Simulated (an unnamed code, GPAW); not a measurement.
# Screening of a field by Te/Al(100), part 2 of 3

Wanted: the out-of-plane polarisability of Te/Al(100).

GPAW 26.7.0 and the unnamed code; unnamed-code plane waves; slab in vacuum with a dipole correction, relaxation (the session's first sound run).

So far, dipole along the normal (e·Å): step 2 (relaxing the atoms) -0.0140.

## 3. Plane waves, PBE

With the geometry fixed, the planar mean of the potential gives the vacuum level on each side.

This step: GPAW, PAW setups; slab in vacuum (GPAW 26.7.0).

run.py

```python
import json
import numpy as np
from ase import Atoms
from gpaw import GPAW, PW

slab = Atoms(
    ['Al', 'Al', 'Al', 'Al', 'Te'],
    positions=[
        [1.43189, 1.43189, 7.00000],
        [0.00000, 0.00000, 9.02500],
        [1.43189, 1.43189, 11.08030],
        [0.00000, 0.00000, 13.19464],
        [1.43189, 1.43189, 16.32997]],
    cell=[[2.86378, 0.0, 0.0], [0.0, 2.86378, 0.0], [0.0, 0.0, 21.89023]],
    pbc=[True, True, False])

slab.calc = GPAW(mode=PW(400), xc='PBE', kpts={'size': (11, 11, 1), 'gamma': True},
                 occupations={'name': 'fermi-dirac', 'width': 0.1}, nbands='200%',
                 convergence={'density': 1e-05}, maxiter=200,
                 poissonsolver={'dipolelayer': 'xy'},
                 symmetry={'tolerance': 1e-3}, txt='slab.txt')
result = {}
energy = slab.get_potential_energy()
fermi = slab.calc.get_fermi_level()
v = slab.calc.get_electrostatic_potential().mean((0, 1)) - fermi
n = slab.calc.get_pseudo_density().mean((0, 1))
L = slab.cell[2, 2]
z = np.arange(len(v)) * L / len(v)
low, high = slab.positions[:, 2].min(), slab.positions[:, 2].max()
below, above = np.interp([low - 4.8, high + 4.8], z, v)
slopes = [np.interp(x, z, np.gradient(v, z)) for x in (low - 4.8, high + 4.8)]
eps = np.array([[slab.calc.get_eigenvalues(k, s) for k in range(len(slab.calc.get_ibz_k_points()))]
                for s in range(slab.calc.get_number_of_spins())]) - fermi
top, bottom = eps[eps < 0].max(), eps[eps > 0].min()
dipole = slab.get_dipole_moment()[2]
print(f'energy {energy:.4f} eV, Fermi level {fermi:.4f} eV, dipole {dipole:.5f} e A')
print(f'potential 4.8 A off the faces, from the Fermi level: lower {below:.4f} eV, upper {above:.4f} eV')
print(f'slope of the potential there: lower {slopes[0]:.5f}, upper {slopes[1]:.5f} eV/A')
print(f'nearest levels on the mesh: {top:.4f} and {bottom:.4f} eV')
print('magnetic moment', round(slab.get_magnetic_moment(), 3))
result.update(energy=energy, fermi=fermi, dipole=dipole, below=below, above=above, slopes=slopes, edges=[top, bottom],
              z=z.tolist(), v=v.tolist(), n=n.tolist(), positions=slab.positions.tolist(),
              forces=slab.get_forces(apply_constraint=False).tolist(), moments=slab.get_magnetic_moments().tolist())
json.dump(result, open('result.json', 'w'))
```

Launch:

```
> OMP_NUM_THREADS=1 OPENBLAS_NUM_THREADS=1 python run.py
```

Output:

```text
energy -16.9379 eV, Fermi level 1.8005 eV, dipole -0.01445 e A
potential 4.8 A off the faces, from the Fermi level: lower 4.3522 eV, upper 4.6645 eV
slope of the potential there: lower -0.00080, upper 0.00040 eV/A
nearest levels on the mesh: -0.0072 and 0.0125 eV
magnetic moment 0.0
```

Numbers from this step:

| Quantity | Value |
| --- | --- |
| dipole along the normal | -0.01445 e·Å |
| levels nearest the Fermi level on the mesh | -0.007198, 0.01251 eV from the Fermi level |
| upper work function | 4.665 eV |
| lower work function | 4.352 eV |

The electrostatic potential energy of an electron (without an applied field's), less the Fermi level, planar mean oscillates, so the rows of the table below give means over windows of 2.08 Å about each position, cut where the curve ends. Its maxima inside the range that stand out by 2 % of the span (Å: eV): 8.0: -2.06, 10.0: -1.83, 12.1: -1.50, 14.7: 2.57. Its minima: 7.0: -13.3, 9.1: -13.4, 11.0: -13.4, 13.2: -13.3, 16.4: -29.0.

Table of electrostatic potential energy of an electron (without an applied field's), less the Fermi level, planar mean by z; means over each step:

```
z (Å)  electrostatic potential energy of an electron (without an applied field's), less the Fermi level, planar mean (eV)
 1.04                                                                                                                4.37
 3.12                                                                                                                4.34
 5.20                                                                                                                3.02
 7.28                                                                                                               -6.85
 9.36                                                                                                               -6.96
11.44                                                                                                               -6.80
13.52                                                                                                               -5.89
15.60                                                                                                               -10.3
17.68                                                                                                              -0.941
19.76                                                                                                                4.65
```

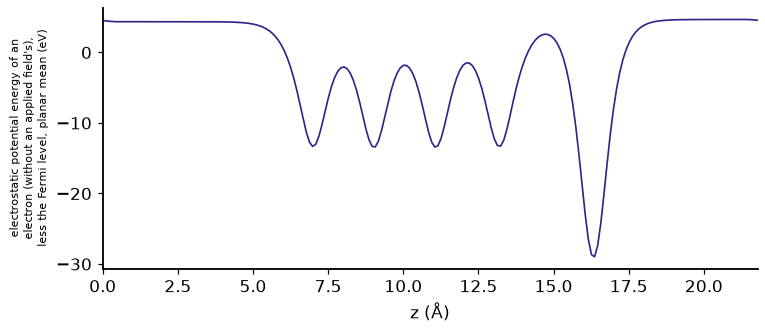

Electrostatic potential energy of an electron (without an applied field's), less the Fermi level, planar mean against z.

The pseudo valence density, planar mean oscillates, so the rows of the table below give means over windows of 1 Å about each position, cut where the curve ends. Its maxima inside the range that stand out by 2 % of the span (Å: e/Å³): 6.7: 0.158, 8.3: 0.199, 10.4: 0.196, 11.7: 0.189, 12.7: 0.189, 13.6: 0.158, 15.8: 0.390, 16.9: 0.389. Its minima: 6.9: 0.133, 9.0: 0.133, 11.0: 0.130, 12.1: 0.181, 13.1: 0.130, 14.6: 0.0782, 16.3: 0.136.

The pseudo valence density, planar mean by z; means over each step:

```
z (Å)  pseudo valence density, planar mean (e/Å³)
    2                                      7.7e-6
    3                                      1.0e-4
    4                                     0.00130
    5                                      0.0149
    6                                      0.0948
    7                                       0.154
    8                                       0.196
    9                                       0.163
   10                                       0.193
   11                                       0.161
   12                                       0.184
   13                                       0.159
   14                                       0.122
   15                                       0.141
   16                                       0.273
   17                                       0.283
   18                                      0.0492
   19                                     0.00323
   20                                      2.0e-4
   21                                      1.2e-5
```

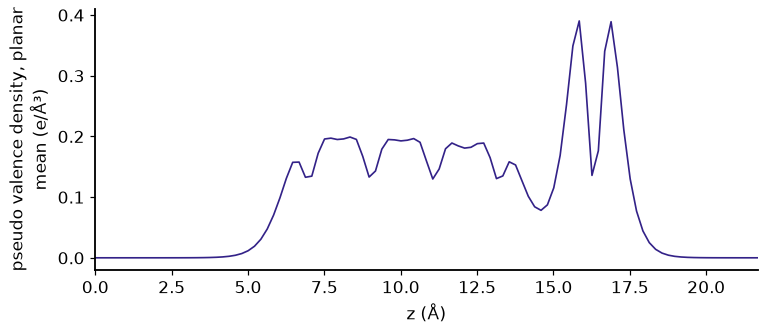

Pseudo valence density, planar mean against z.

Force by atom:

```
atom  x (eV/Å)  y (eV/Å)  z (eV/Å)   size
 Al1     0.000     0.000    -0.191  0.191
 Al2     0.000     0.000     0.183  0.183
 Al3     0.000     0.000     0.002  0.002
 Al4     0.000     0.000     0.009  0.009
 Te5     0.000     0.000    -0.004  0.004
```

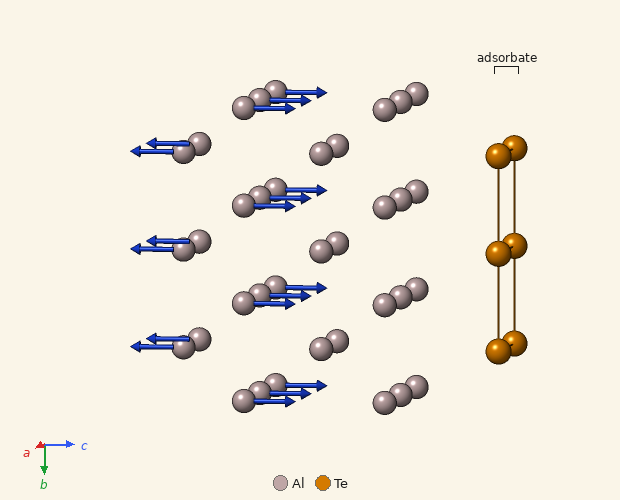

Force as arrows, the longest 0.191 eV/Å. 2×3×1 cells are drawn. Some periodic images of atoms are drawn too.

The potential is flat to 8.0e-4 eV/Å where it is read, so the vacuum is wide enough. The geometry is the other program's minimum; here the largest force on a free atom is 0.0094 eV/Å.

## 4. Field on

A uniform field along the normal polarises the slab; the atoms stay fixed, so this is the electronic response alone.

run.py: that of step 3 with these lines changed.

```diff
@@ -4,2 +4,3 @@
 from gpaw import GPAW, PW
+from gpaw.external import ConstantElectricField
 
@@ -20,2 +21,3 @@
                  poissonsolver={'dipolelayer': 'xy'},
+                 external=ConstantElectricField(-0.2, [0, 0, 1]),
                  symmetry={'tolerance': 1e-3}, txt='slab.txt')
```

Output:

```text
energy -16.9523 eV, Fermi level 1.7432 eV, dipole -0.12784 e A
potential 4.8 A off the faces, from the Fermi level: lower 3.2326 eV, upper 6.0545 eV
slope of the potential there: lower -0.00095, upper 0.00087 eV/A
nearest levels on the mesh: -0.0053 and 0.0138 eV
magnetic moment 0.0
```

Numbers from this step:

```
dipole along the normal                                         : -0.1278 e·Å
levels nearest the Fermi level on the mesh                      : -0.005284, 0.01376 eV from the Fermi level
potential below the slab, the applied field's own ramp left out : 3.233 eV from the Fermi level
potential above the slab, the applied field's own ramp left out : 6.055 eV from the Fermi level
```

The electrostatic potential energy of an electron (without an applied field's), less the Fermi level, planar mean oscillates, so the rows of the table below give means over windows of 2.08 Å about each position, cut where the curve ends. Its maxima inside the range that stand out by 2 % of the span (Å: eV): 8.0: -2.64, 10.1: -2.02, 12.2: -1.26, 14.7: 3.32, 21.0: 6.06. Its minima: 7.0: -14.1, 9.1: -13.8, 11.0: -13.4, 13.2: -12.8, 16.4: -27.9.

Electrostatic potential energy of an electron (without an applied field's), less the Fermi level, planar mean against z; means over each step:

```
z (Å)  electrostatic potential energy of an electron (without an applied field's), less the Fermi level, planar mean (eV)
 1.04                                                                                                                3.36
 3.12                                                                                                                3.23
 5.20                                                                                                                1.96
 7.28                                                                                                               -7.58
 9.36                                                                                                               -7.27
11.44                                                                                                               -6.70
13.52                                                                                                               -5.37
15.60                                                                                                               -9.40
17.68                                                                                                               0.351
19.76                                                                                                                6.03
```

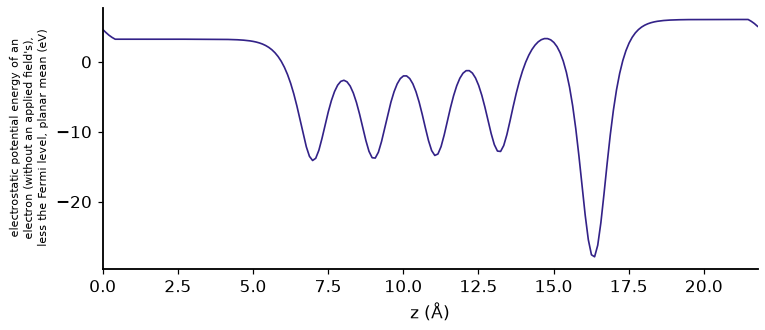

Electrostatic potential energy of an electron (without an applied field's), less the Fermi level, planar mean, plotted against z.

Force by atom:

```
atom  x (eV/Å)  y (eV/Å)  z (eV/Å)   size
 Al1     0.000     0.000    -0.195  0.195
 Al2     0.000     0.000     0.185  0.185
 Al3     0.000     0.000     0.003  0.003
 Al4     0.000     0.000     0.006  0.006
 Te5     0.000     0.000     0.000  0.000
```

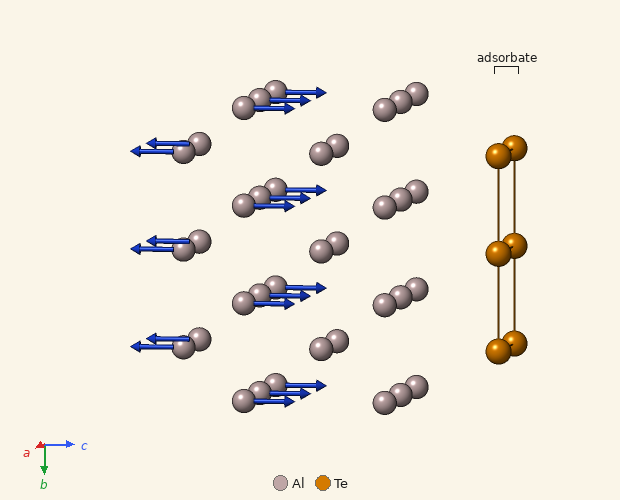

Force as arrows, the longest 0.195 eV/Å. 2×3×1 cells are drawn. Some periodic images of atoms are drawn too.

The dipole is now -0.128 e Å, against -0.014 in the run without a field.

## 5. Field on

run.py: that of step 4 with these lines changed.

```diff
@@ -21,3 +21,3 @@
                  poissonsolver={'dipolelayer': 'xy'},
-                 external=ConstantElectricField(-0.2, [0, 0, 1]),
+                 external=ConstantElectricField(-0.1, [0, 0, 1]),
                  symmetry={'tolerance': 1e-3}, txt='slab.txt')
```

Output:

```text
energy -16.9423 eV, Fermi level 1.7722 eV, dipole -0.07099 e A
potential 4.8 A off the faces, from the Fermi level: lower 3.7914 eV, upper 5.3586 eV
slope of the potential there: lower -0.00086, upper 0.00063 eV/A
nearest levels on the mesh: -0.0062 and 0.0132 eV
magnetic moment 0.0
```

This step gave:

| Item | Value |
| --- | --- |
| dipole along the normal | -0.07099 e·Å |
| levels nearest the Fermi level on the mesh | -0.006228, 0.01315 eV from the Fermi level |
| potential below the slab, the applied field's own ramp left out | 3.791 eV from the Fermi level |
| potential above the slab, the applied field's own ramp left out | 5.359 eV from the Fermi level |

The electrostatic potential energy of an electron (without an applied field's), less the Fermi level, planar mean oscillates, so the rows of the table below give means over windows of 2.08 Å about each position, cut where the curve ends. Its maxima inside the range that stand out by 2 % of the span (Å: eV): 8.0: -2.35, 10.0: -1.93, 12.1: -1.38, 14.7: 2.95. Its minima: 7.0: -13.7, 9.1: -13.6, 11.0: -13.4, 13.2: -13.1, 16.4: -28.4.

Table of electrostatic potential energy of an electron (without an applied field's), less the Fermi level, planar mean by z; means over each step:

```
z (Å)  electrostatic potential energy of an electron (without an applied field's), less the Fermi level, planar mean (eV)
 1.04                                                                                                                3.86
 3.12                                                                                                                3.79
 5.20                                                                                                                2.49
 7.28                                                                                                               -7.22
 9.36                                                                                                               -7.11
11.44                                                                                                               -6.75
13.52                                                                                                               -5.63
15.60                                                                                                               -9.86
17.68                                                                                                              -0.295
19.76                                                                                                                5.34
```

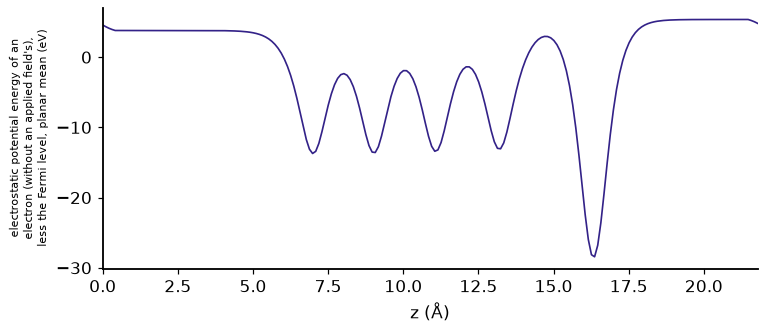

Electrostatic potential energy of an electron (without an applied field's), less the Fermi level, planar mean, plotted against z.

Force by atom:

```
atom  x (eV/Å)  y (eV/Å)  z (eV/Å)   size
 Al1     0.000     0.000    -0.193  0.193
 Al2     0.000     0.000     0.184  0.184
 Al3     0.000     0.000     0.003  0.003
 Al4     0.000     0.000     0.008  0.008
 Te5     0.000     0.000    -0.002  0.002
```

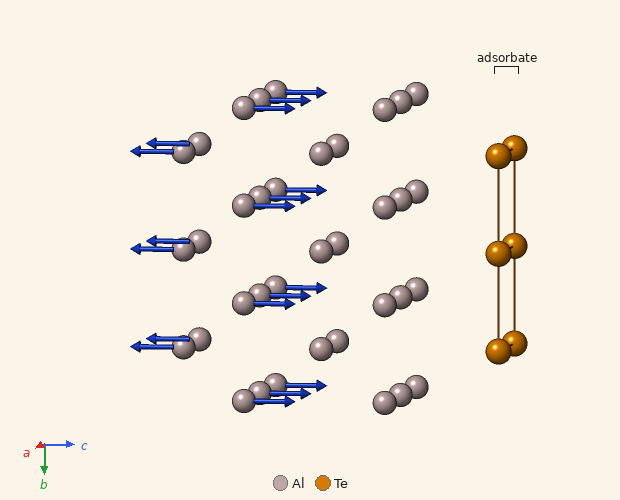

Force as arrows, the longest 0.193 eV/Å. 2×3×1 cells are drawn. Some periodic images of atoms are drawn too.

The dipole is now -0.0710 e Å, against -0.014 in the run without a field.

## 6. In a field

run.py: that of step 5 with these lines changed.

```diff
@@ -21,3 +21,3 @@
                  poissonsolver={'dipolelayer': 'xy'},
-                 external=ConstantElectricField(-0.1, [0, 0, 1]),
+                 external=ConstantElectricField(-0.05, [0, 0, 1]),
                  symmetry={'tolerance': 1e-3}, txt='slab.txt')
```

Output:

```text
energy -16.9394 eV, Fermi level 1.7864 eV, dipole -0.04257 e A
potential 4.8 A off the faces, from the Fermi level: lower 4.0715 eV, upper 5.0114 eV
slope of the potential there: lower -0.00083, upper 0.00051 eV/A
nearest levels on the mesh: -0.0067 and 0.0128 eV
magnetic moment 0.0
```

The electrostatic potential energy of an electron (without an applied field's), less the Fermi level, planar mean oscillates, so the rows of the table below give means over windows of 2.08 Å about each position, cut where the curve ends. Its maxima inside the range that stand out by 2 % of the span (Å: eV): 8.0: -2.20, 10.0: -1.88, 12.1: -1.44, 14.7: 2.76. Its minima: 7.0: -13.5, 9.1: -13.5, 11.0: -13.4, 13.2: -13.2, 16.4: -28.7.

Table of electrostatic potential energy of an electron (without an applied field's), less the Fermi level, planar mean by z; means over each step:

```
z (Å)  electrostatic potential energy of an electron (without an applied field's), less the Fermi level, planar mean (eV)
 1.04                                                                                                                4.11
 3.12                                                                                                                4.06
 5.20                                                                                                                2.76
 7.28                                                                                                               -7.03
 9.36                                                                                                               -7.03
11.44                                                                                                               -6.77
13.52                                                                                                               -5.76
15.60                                                                                                               -10.1
17.68                                                                                                              -0.618
19.76                                                                                                                4.99
```

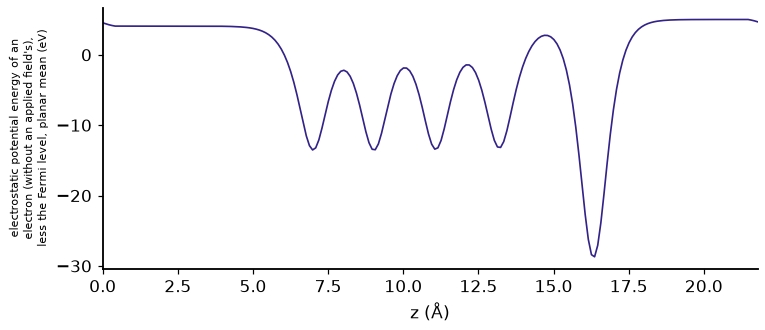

Electrostatic potential energy of an electron (without an applied field's), less the Fermi level, planar mean against z.

## 7. In a field

run.py: that of step 6 with these lines changed.

```diff
@@ -21,3 +21,3 @@
                  poissonsolver={'dipolelayer': 'xy'},
-                 external=ConstantElectricField(-0.05, [0, 0, 1]),
+                 external=ConstantElectricField(0.05, [0, 0, 1]),
                  symmetry={'tolerance': 1e-3}, txt='slab.txt')
```

Output:

```text
energy -16.9379 eV, Fermi level 1.8143 eV, dipole 0.01431 e A
potential 4.8 A off the faces, from the Fermi level: lower 4.6335 eV, upper 4.3180 eV
slope of the potential there: lower -0.00078, upper 0.00029 eV/A
nearest levels on the mesh: -0.0077 and 0.0122 eV
magnetic moment 0.0
```

## 8. Field on

run.py: that of step 7 with these lines changed.

```diff
@@ -21,3 +21,3 @@
                  poissonsolver={'dipolelayer': 'xy'},
-                 external=ConstantElectricField(0.05, [0, 0, 1]),
+                 external=ConstantElectricField(0.1, [0, 0, 1]),
                  symmetry={'tolerance': 1e-3}, txt='slab.txt')
```

Output:

```text
energy -16.9392 eV, Fermi level 1.8280 eV, dipole 0.04275 e A
potential 4.8 A off the faces, from the Fermi level: lower 4.9153 eV, upper 3.9720 eV
slope of the potential there: lower -0.00076, upper 0.00018 eV/A
nearest levels on the mesh: -0.0082 and 0.0118 eV
magnetic moment 0.0
```

The electrostatic potential energy of an electron (without an applied field's), less the Fermi level, planar mean oscillates, so the rows of the table below give means over windows of 2.08 Å about each position, cut where the curve ends. Its maxima inside the range that stand out by 2 % of the span (Å: eV): 8.0: -1.77, 10.0: -1.74, 12.1: -1.62, 14.7: 2.20. Its minima: 7.0: -12.9, 9.1: -13.2, 11.0: -13.4, 13.2: -13.5, 16.4: -29.5.

The electrostatic potential energy of an electron (without an applied field's), less the Fermi level, planar mean by z; means over each step:

```
z (Å)  electrostatic potential energy of an electron (without an applied field's), less the Fermi level, planar mean (eV)
 1.04                                                                                                                4.87
 3.12                                                                                                                4.91
 5.20                                                                                                                3.55
 7.28                                                                                                               -6.48
 9.36                                                                                                               -6.80
11.44                                                                                                               -6.85
13.52                                                                                                               -6.15
15.60                                                                                                               -10.8
17.68                                                                                                               -1.59
19.76                                                                                                                3.95
```

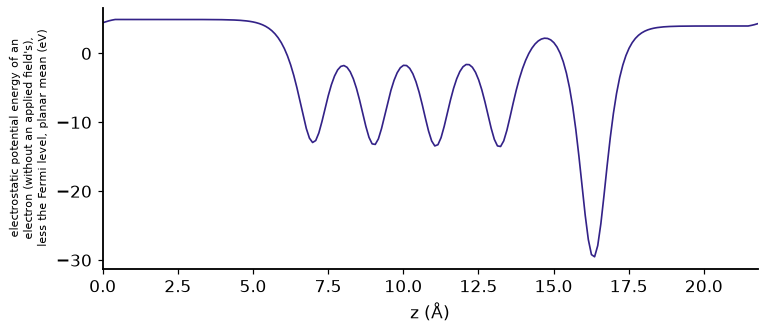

Electrostatic potential energy of an electron (without an applied field's), less the Fermi level, planar mean, plotted against z.

The dipole is now 0.0428 e Å, against -0.014 in the run without a field.

(Part 2 of 3 ends here.)

[Logs are printed without paths, hosts, clocks, repeated set-up lines and the standing remarks that a program may print on its own settings, such as how far it seeks lower states.]

[Hosts, paths, dates, database ids (printed as entryN), source tags and the programs' standing remarks are cut or masked in the printed files.]
